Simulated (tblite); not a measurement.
**Geometry relaxation, with input and output: C$_{5}$H$_{6}$O$_{4}$**

- system: C$_{5}$H$_{6}$O$_{4}$
- method: GFN2-xTB geometry optimisation, gas phase (tblite 0.8.0)

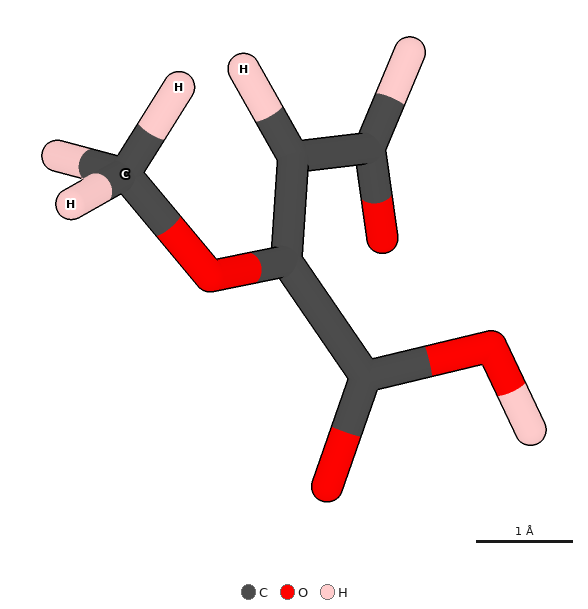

Fig. 1: The starting structure (stick view, seen at a tilt).

Input file
```
{"job": {"xc": "GFN2-xTB", "basis": "xTB", "kind": "relax"}, "charge": 0, "multiplicity": 1}
C      2.344100     0.546000     0.508500
O      1.035900     1.138200     0.499100
C     -0.017500     0.365400     0.075000
C      0.029900    -0.920600    -0.293400
C     -1.113500    -1.688400    -0.836000
O     -1.954900    -1.199500    -1.591900
C     -1.323700     1.098900     0.011000
O     -1.513400     2.182600    -0.504600
O     -2.274300     0.465500     0.731000
H      3.044600     1.307700     0.846100
H      2.621400     0.231000    -0.500000
H      2.381300    -0.292300     1.213600
H      0.931300    -1.511200    -0.192800
H     -1.124900    -2.754800    -0.569900
H     -3.070700     1.039700     0.582300
```

The first line tells a small driver script what to run in tblite; the rest is the geometry in Å.

Command:
```bash
OMP_NUM_THREADS=1 python <driver script> task.json out
```

The program's output
```
step      E/eV     max force
  0    -815.65286    2.148
  1    -815.71116    2.527
  2    -815.77665    0.511
  3    -815.79078    0.309
  4    -815.80779    0.366
  5    -815.81569    0.387
  6    -815.82746    0.354
  7    -815.83513    0.302
  8    -815.83842    0.134
  9    -815.84005    0.142
 10    -815.84189    0.135
 11    -815.84407    0.139
 12    -815.84705    0.176
 13    -815.85064    0.186
 14    -815.85418    0.140
 15    -815.85706    0.145
 16    -815.85960    0.152
 17    -815.86206    0.148
 18    -815.86470    0.164
 19    -815.86812    0.204
 20    -815.87298    0.266
 21    -815.87905    0.311
 22    -815.88447    0.244
 23    -815.88731    0.282
 24    -815.88677    0.530
 25    -815.89113    0.194
 26    -815.89292    0.175
 27    -815.89743    0.284
 28    -815.90023    0.249
 29    -815.90304    0.173
 30    -815.90508    0.116
 31    -815.90722    0.170
 32    -815.90954    0.219
 33    -815.91213    0.176
 34    -815.91624    0.195
 35    -815.92176    0.210
 36    -815.92492    0.188
 37    -815.92882    0.114
 38    -815.93054    0.189
 39    -815.93238    0.096
 40    -815.93392    0.100
 41    -815.93520    0.080
 42    -815.93580    0.062
 43    -815.93646    0.065
 44    -815.93716    0.115
 45    -815.93815    0.084
 46    -815.93936    0.114
 47    -815.94064    0.079
 48    -815.94165    0.091
 49    -815.94234    0.090
 50    -815.94280    0.057
 51    -815.94321    0.050
 52    -815.94364    0.057
 53    -815.94424    0.079
 54    -815.94492    0.087
 55    -815.94564    0.072
 56    -815.94631    0.070
 57    -815.94695    0.103
 58    -815.94760    0.105
 59    -815.94824    0.070
 60    -815.94876    0.043
 61    -815.94910    0.047
 62    -815.94928    0.036
 63    -815.94928    0.036
 64    -815.94934    0.034
 65    -815.94944    0.030
 66    -815.94954    0.030
 67    -815.94958    0.035
 68    -815.94965    0.025
 69    -815.94972    0.026
 70    -815.94978    0.022
 71    -815.94984    0.027
 72    -815.94992    0.032
 73    -815.94999    0.022
 74    -815.95005    0.026
 75    -815.95011    0.022
 76    -815.95017    0.024
 77    -815.95024    0.023
 78    -815.95031    0.026
 79    -815.95035    0.022
 80    -815.95038    0.014
 81    -815.95040    0.009
 82    -815.95041    0.010
 83    -815.95042    0.011
 84    -815.95043    0.010
 85    -815.95044    0.009
 86    -815.95045    0.009
 87    -815.95046    0.009
 88    -815.95047    0.007
 89    -815.95048    0.007
 90    -815.95049    0.007
 91    -815.95049    0.009
 92    -815.95051    0.011
 93    -815.95052    0.010
 94    -815.95053    0.010
 95    -815.95054    0.010
 96    -815.95055    0.008
 97    -815.95056    0.008
 98    -815.95057    0.007
 99    -815.95058    0.008
100    -815.95059    0.006
101    -815.95060    0.007
102    -815.95061    0.006
103    -815.95061    0.006
104    -815.95062    0.005
105    -815.95062    0.005
106    -815.95063    0.004
107    -815.95063    0.004
```

Trajectory as extended XYZ (Å, eV, eV/Å), 12 frames, from step=0 to step=107
```
15
Properties=species:S:1:pos:R:3:forces:R:3 step=0 energy=-815.65286
C     2.3441    0.5460    0.5085   -0.5720   0.1260   0.0070
O     1.0359    1.1382    0.4991   -0.4560  -0.8480  -0.2350
C    -0.0175    0.3654    0.0750    1.0190   0.7120  -0.0290
C     0.0299   -0.9206   -0.2934   -0.2210  -1.0280  -0.0360
C    -1.1135   -1.6884   -0.8360   -0.8110   1.6130  -1.1630
O    -1.9549   -1.1995   -1.5919    1.2000  -0.9190   1.3590
C    -1.3237    1.0989    0.0110   -0.3230   1.2130   0.2750
O    -1.5134    2.1826   -0.5046    0.3090  -1.4130   0.4290
O    -2.2743    0.4655    0.7310   -0.2280   1.1470  -0.8940
H     3.0446    1.3077    0.8461   -0.2090   0.1400  -0.0100
H     2.6214    0.2310   -0.5000   -0.0140  -0.1050   0.0570
H     2.3813   -0.2923    1.2136   -0.0320   0.0120  -0.1650
H     0.9313   -1.5112   -0.1928    0.0200   0.0920   0.0450
H    -1.1249   -2.7548   -0.5699    0.0220   0.0000  -0.0370
H    -3.0707    1.0397    0.5823    0.2990  -0.7410   0.3990
15
Properties=species:S:1:pos:R:3:forces:R:3 step=9 energy=-815.84005
C     2.3124    0.5410    0.5041   -0.0230   0.0160   0.0130
O     1.0141    1.1028    0.5027   -0.0240  -0.0260   0.0040
C    -0.0021    0.3563    0.0608    0.0140  -0.0280  -0.0490
C     0.0395   -0.9443   -0.2867   -0.0110  -0.0210  -0.0270
C    -1.1029   -1.6551   -0.8436    0.0110  -0.0220   0.0060
O    -1.9692   -1.1827   -1.5367    0.0010   0.0280   0.1390
C    -1.3021    1.1330    0.0122    0.0690   0.0370  -0.0020
O    -1.4363    2.1883   -0.5355   -0.0360  -0.0700  -0.0010
O    -2.2534    0.5094    0.7043    0.0230   0.0070  -0.0140
H     2.9690    1.3410    0.8404    0.0270  -0.0310   0.0000
H     2.6092    0.2115   -0.4965   -0.0490   0.0450   0.0250
H     2.3735   -0.3057    1.1953    0.0080   0.0440   0.0070
H     0.9449   -1.5240   -0.1768   -0.0400   0.0090   0.0280
H    -1.0965   -2.7346   -0.5907    0.0010  -0.0210  -0.1030
H    -3.1045    0.9710    0.6249    0.0300   0.0320  -0.0250
15
Properties=species:S:1:pos:R:3:forces:R:3 step=19 energy=-815.86812
C     2.3046    0.5546    0.5174   -0.0030  -0.0180  -0.0040
O     0.9979    1.0948    0.5181    0.0030  -0.0230  -0.0120
C     0.0064    0.3329    0.0558   -0.0240   0.0380  -0.0050
C     0.0537   -0.9733   -0.2798   -0.0870   0.0040  -0.0670
C    -1.1044   -1.6545   -0.8405   -0.0460  -0.0450  -0.0160
O    -2.0560   -1.1352   -1.3753    0.1840   0.0330   0.0820
C    -1.2912    1.1132   -0.0227   -0.0180   0.1140   0.1180
O    -1.4304    2.1535   -0.5982    0.0590  -0.1450  -0.1030
O    -2.2292    0.5381    0.7225   -0.0700   0.0130   0.0360
H     2.9627    1.3589    0.8448   -0.0410  -0.0450  -0.0260
H     2.5766    0.2298   -0.4917    0.0660   0.0020   0.0680
H     2.3778   -0.2896    1.2108    0.0350   0.0430  -0.0260
H     0.9533   -1.5589   -0.1412   -0.1190   0.0400  -0.0480
H    -1.0499   -2.7567   -0.7535    0.0680  -0.0170  -0.0300
H    -3.0763    1.0004    0.6116   -0.0060   0.0070   0.0330
15
Properties=species:S:1:pos:R:3:forces:R:3 step=29 energy=-815.90304
C     2.3083    0.5557    0.5326    0.0180   0.0130   0.0220
O     0.9889    1.0724    0.5290    0.0230  -0.0090   0.0550
C    -0.0096    0.3037    0.1007    0.0300   0.0140   0.0060
C     0.0416   -0.9978   -0.2551    0.0070  -0.0070  -0.0990
C    -1.1011   -1.6588   -0.8523   -0.0930  -0.0230  -0.0020
O    -2.1265   -1.1187   -1.2013    0.1080  -0.0270   0.0240
C    -1.3078    1.0840   -0.0265   -0.0030   0.1130  -0.0350
O    -1.4388    2.0083   -0.7778   -0.0460  -0.1650   0.0210
O    -2.2308    0.6641    0.8322    0.0260   0.0120  -0.0780
H     2.9486    1.3777    0.8474   -0.0400   0.0410   0.0120
H     2.6095    0.2319   -0.4682   -0.0710  -0.0460   0.0500
H     2.4133   -0.2686    1.2442   -0.0450  -0.0140  -0.0610
H     0.9474   -1.5751   -0.1570    0.0150   0.0080  -0.0030
H    -0.9593   -2.7480   -1.0023   -0.0010   0.0620   0.0150
H    -3.0883    1.0773    0.6324    0.0730   0.0300   0.0730
15
Properties=species:S:1:pos:R:3:forces:R:3 step=38 energy=-815.93054
C     2.2845    0.5566    0.5777   -0.0150  -0.0130  -0.0070
O     0.9569    1.0498    0.6031   -0.0170  -0.0030  -0.0640
C    -0.0092    0.2868    0.1018   -0.0170  -0.0520  -0.0100
C     0.0713   -0.9986   -0.3040    0.0180  -0.0540   0.0140
C    -1.0811   -1.6541   -0.8840   -0.0450   0.0270   0.0130
O    -2.1580   -1.1316   -1.0619    0.0000   0.0540  -0.0050
C    -1.3190    1.0363   -0.0763   -0.0150   0.0740  -0.0680
O    -1.5145    1.7939   -0.9842   -0.0290  -0.1140   0.1480
O    -2.1570    0.7993    0.9263    0.0320   0.0400  -0.1060
H     2.9136    1.3964    0.8672    0.0040  -0.0440   0.0150
H     2.5473    0.2194   -0.4278    0.0370   0.0410  -0.0170
H     2.4197   -0.2728    1.2763   -0.0300   0.0330   0.0580
H     0.9772   -1.5696   -0.1952    0.0680  -0.0520  -0.0640
H    -0.9184   -2.7082   -1.1768    0.0630   0.0220   0.0390
H    -3.0176    1.2044    0.7357   -0.0540   0.0420   0.0540
15
Properties=species:S:1:pos:R:3:forces:R:3 step=48 energy=-815.94165
C     2.2679    0.5611    0.5910   -0.0280  -0.0020  -0.0020
O     0.9418    1.0566    0.5672   -0.0310   0.0180  -0.0210
C    -0.0079    0.2690    0.0754   -0.0160  -0.0320   0.0340
C     0.0978   -1.0158   -0.3277   -0.0020  -0.0170  -0.0230
C    -1.0697   -1.6589   -0.8838   -0.0110   0.0130  -0.0260
O    -2.1409   -1.1137   -1.0290   -0.0530  -0.0270   0.0140
C    -1.3337    1.0025   -0.0926    0.0530   0.0720  -0.0160
O    -1.5498    1.7326   -1.0160   -0.0180   0.0120  -0.0590
O    -2.1340    0.8396    0.9528   -0.0140  -0.0670   0.0510
H     2.8954    1.3937    0.9013   -0.0130   0.0020   0.0070
H     2.5609    0.2208   -0.4042    0.0720   0.0070  -0.0140
H     2.3656   -0.2622    1.3017    0.0060  -0.0170   0.0330
H     1.0121   -1.5826   -0.2632    0.0110   0.0230   0.0070
H    -0.9217   -2.7105   -1.1908   -0.0040   0.0180   0.0190
H    -2.9883    1.2759    0.7961    0.0460  -0.0030  -0.0030
15
Properties=species:S:1:pos:R:3:forces:R:3 step=58 energy=-815.94760
C     2.2636    0.5646    0.6077   -0.0080   0.0140   0.0110
O     0.9406    1.0606    0.5189   -0.0140   0.0000  -0.0400
C    -0.0049    0.2645    0.0338   -0.0300  -0.0080   0.0310
C     0.0957   -1.0219   -0.3617    0.0220   0.0190  -0.0210
C    -1.0846   -1.6718   -0.8864    0.0240   0.0140   0.0070
O    -2.1678   -1.1393   -0.9857    0.0220  -0.0310   0.0180
C    -1.3328    0.9936   -0.1129   -0.0070   0.1020  -0.0260
O    -1.5844    1.7016   -1.0450   -0.0210  -0.0130   0.0020
O    -2.0904    0.8559    0.9691    0.0020  -0.0090   0.0090
H     2.8644    1.4032    0.9520    0.0300  -0.0010   0.0250
H     2.6252    0.2297   -0.3680   -0.0190  -0.0040   0.0170
H     2.3232   -0.2557    1.3274    0.0170  -0.0110  -0.0120
H     1.0230   -1.5683   -0.3099   -0.0270  -0.0620  -0.0200
H    -0.9353   -2.7191   -1.2059   -0.0030   0.0110   0.0080
H    -2.9399    1.3106    0.8447    0.0100  -0.0210  -0.0080
15
Properties=species:S:1:pos:R:3:forces:R:3 step=68 energy=-815.94965
C     2.2628    0.5670    0.6161   -0.0090   0.0040   0.0050
O     0.9422    1.0650    0.5025    0.0000   0.0130  -0.0160
C    -0.0026    0.2678    0.0175   -0.0060   0.0140   0.0060
C     0.0966   -1.0189   -0.3775    0.0020  -0.0020  -0.0020
C    -1.0871   -1.6752   -0.8854   -0.0050   0.0010  -0.0020
O    -2.1776   -1.1548   -0.9638    0.0130  -0.0070   0.0120
C    -1.3324    0.9991   -0.1225    0.0040   0.0150   0.0200
O    -1.6047    1.6932   -1.0581   -0.0020  -0.0030  -0.0140
O    -2.0700    0.8684    0.9745    0.0000  -0.0050  -0.0070
H     2.8601    1.4023    0.9761    0.0060  -0.0080   0.0050
H     2.6412    0.2340   -0.3537   -0.0090  -0.0040   0.0110
H     2.3087   -0.2561    1.3336    0.0030  -0.0130  -0.0130
H     1.0177   -1.5765   -0.3310    0.0040   0.0010  -0.0030
H    -0.9335   -2.7205   -1.2093   -0.0020   0.0040   0.0030
H    -2.9258    1.3131    0.8592    0.0020  -0.0090  -0.0030
15
Properties=species:S:1:pos:R:3:forces:R:3 step=77 energy=-815.95024
C     2.2616    0.5643    0.6156   -0.0030  -0.0070  -0.0020
O     0.9460    1.0743    0.4971    0.0060  -0.0090  -0.0040
C    -0.0002    0.2765    0.0157   -0.0090  -0.0020   0.0080
C     0.0991   -1.0112   -0.3769   -0.0070  -0.0060  -0.0080
C    -1.0847   -1.6725   -0.8783   -0.0040  -0.0040  -0.0090
O    -2.1788   -1.1589   -0.9491    0.0080   0.0020   0.0070
C    -1.3318    1.0030   -0.1238   -0.0030   0.0180   0.0130
O    -1.6077    1.6923   -1.0620   -0.0100  -0.0020  -0.0110
O    -2.0691    0.8698    0.9729   -0.0040  -0.0060  -0.0080
H     2.8666    1.3898    0.9860   -0.0060  -0.0170  -0.0080
H     2.6382    0.2325   -0.3553    0.0150   0.0130   0.0110
H     2.2951   -0.2671    1.3247    0.0020   0.0050  -0.0020
H     1.0206   -1.5685   -0.3354    0.0080   0.0050   0.0020
H    -0.9278   -2.7166   -1.2057    0.0030   0.0080   0.0090
H    -2.9314    1.3003    0.8528    0.0050   0.0010   0.0010
15
Properties=species:S:1:pos:R:3:forces:R:3 step=87 energy=-815.95046
C     2.2622    0.5609    0.6152   -0.0010   0.0010  -0.0020
O     0.9485    1.0756    0.4933    0.0040   0.0000  -0.0010
C    -0.0009    0.2805    0.0138    0.0040  -0.0030   0.0050
C     0.0993   -1.0073   -0.3787   -0.0010  -0.0030   0.0010
C    -1.0840   -1.6720   -0.8756   -0.0020  -0.0020  -0.0020
O    -2.1796   -1.1613   -0.9424   -0.0020  -0.0010  -0.0010
C    -1.3338    1.0058   -0.1244    0.0050   0.0020  -0.0030
O    -1.6131    1.6911   -1.0645   -0.0030  -0.0010   0.0010
O    -2.0708    0.8707    0.9721    0.0020   0.0020  -0.0030
H     2.8676    1.3827    0.9920   -0.0050  -0.0050   0.0060
H     2.6459    0.2348   -0.3548   -0.0020   0.0040   0.0020
H     2.2909   -0.2742    1.3201   -0.0010   0.0070  -0.0040
H     1.0228   -1.5612   -0.3373    0.0000   0.0000  -0.0040
H    -0.9250   -2.7157   -1.2015    0.0000  -0.0030   0.0020
H    -2.9345    1.2977    0.8507    0.0010   0.0020   0.0030
15
Properties=species:S:1:pos:R:3:forces:R:3 step=97 energy=-815.95056
C     2.2623    0.5614    0.6158   -0.0020   0.0010  -0.0010
O     0.9493    1.0765    0.4894   -0.0010   0.0010   0.0030
C    -0.0008    0.2811    0.0110    0.0050  -0.0040   0.0030
C     0.0980   -1.0070   -0.3808    0.0050   0.0000  -0.0040
C    -1.0855   -1.6746   -0.8740    0.0000   0.0020  -0.0020
O    -2.1821   -1.1663   -0.9416   -0.0020   0.0040   0.0050
C    -1.3332    1.0070   -0.1254    0.0050  -0.0020  -0.0060
O    -1.6150    1.6895   -1.0669   -0.0040   0.0020   0.0030
O    -2.0676    0.8739    0.9730    0.0010   0.0000  -0.0050
H     2.8651    1.3797    1.0042   -0.0050   0.0020   0.0010
H     2.6524    0.2441   -0.3543    0.0000  -0.0020  -0.0010
H     2.2869   -0.2789    1.3143   -0.0020  -0.0020  -0.0040
H     1.0224   -1.5597   -0.3438    0.0030  -0.0020   0.0040
H    -0.9249   -2.7193   -1.1959    0.0000  -0.0040  -0.0010
H    -2.9316    1.3007    0.8530   -0.0020   0.0030   0.0030
15
Properties=species:S:1:pos:R:3:forces:R:3 step=107 energy=-815.95063
C     2.2609    0.5618    0.6163    0.0000   0.0000   0.0010
O     0.9482    1.0765    0.4876   -0.0010   0.0030   0.0000
C    -0.0004    0.2805    0.0076    0.0000  -0.0010   0.0020
C     0.0995   -1.0075   -0.3840    0.0000  -0.0020   0.0020
C    -1.0853   -1.6759   -0.8728   -0.0020   0.0010  -0.0010
O    -2.1820   -1.1673   -0.9371   -0.0020   0.0030   0.0000
C    -1.3330    1.0065   -0.1280    0.0000  -0.0020   0.0000
O    -1.6164    1.6891   -1.0688   -0.0020  -0.0020   0.0000
O    -2.0646    0.8753    0.9725    0.0000   0.0010   0.0000
H     2.8602    1.3782    1.0137    0.0020   0.0020   0.0000
H     2.6557    0.2518   -0.3543    0.0010   0.0010  -0.0020
H     2.2831   -0.2837    1.3084   -0.0010  -0.0030   0.0010
H     1.0238   -1.5603   -0.3461    0.0030   0.0000   0.0000
H    -0.9263   -2.7215   -1.1928    0.0000  -0.0010  -0.0020
H    -2.9279    1.3046    0.8559    0.0000   0.0010   0.0000
```

Results in brief

```csv
quantity,value
outcome,converged
total energy,−815.9506 eV
hardware,"1 CPU thread, shared host"
wall time,0.65 s
peak memory,0.2 GiB
```

Hardware: one thread of Arm Neoverse V1. The machine was shared with other jobs.
